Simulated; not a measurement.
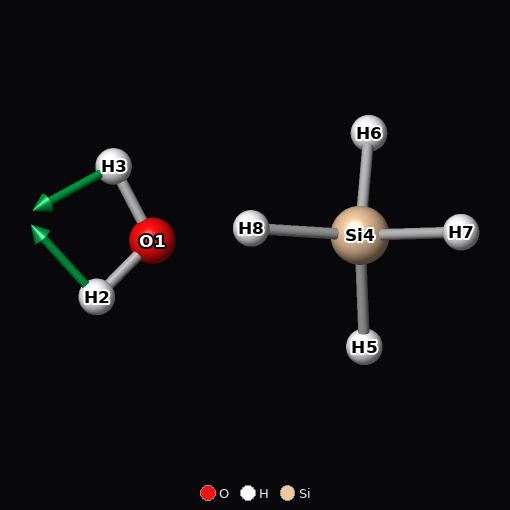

The arrows show one normal mode. Harmonic vibrations computed with RKS PBE0-D4/def2-TZVP at a stationary point of the same level.

Q: Describe the motion.

A: Mostly H–O–H bending.

Q: Estimate its harmonic wavenumber.

A: 1623 cm⁻¹; it is mode 12 of 18 counted from the lowest.

The PBE0-D4/def2-TZVP vibrational analysis behind this (8 atoms in its input) needed 35 s (wall time) on 2 threads of Arm Neoverse V2. The host was shared with other jobs. The program was a development build.
